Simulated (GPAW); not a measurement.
# Deformation density of MgNi₃C

MgNi₃C, cubic, space group Pm3̄m (No. 221), with a = 3.833 Å. The map shows the electron density less that of free, spherical, neutral atoms set at the same places, in a plane through a Ni atom and its nearest C neighbour. It comes from a PBE density from GPAW (a 550 eV cutoff and 6 × 6 × 6 k-points). The cell and the atoms were relaxed with PBE first. The run is spin-polarised and started ferromagnetic. Red marks more electrons than in the free atoms, blue fewer; grey discs hide the 0.65 Å about each nucleus in or near the plane.

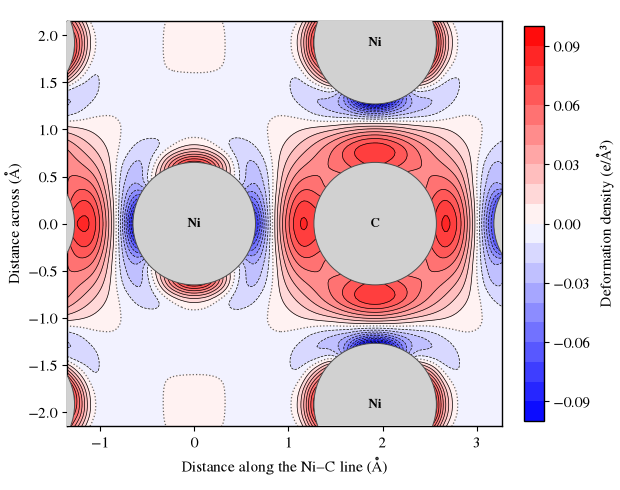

Ni and C are 1.92 Å apart. Along the line between them the deformation density peaks 0.73 Å from C, at 0.094 e/Å³; halfway it is 0.053 e/Å³. Counted over the region closer to an atom than to any other, the charges are C −0.26 e, Ni −0.02 e and Mg +0.33 e (positive where electrons were lost). In the whole cell, more than half an ångström from the nuclei, the deformation density runs from −0.191 to 0.206 e/Å³.

Unless a measurement is named, the values are calculated.

Cost of the run (GPAW, SCF and density, PBE, spin-polarised, MgNi3C, 5 atoms, k-mesh 6×6×6, cutoff 550 eV): 26 s of wall time on 4 MPI ranks of Arm Neoverse V1, shared host.
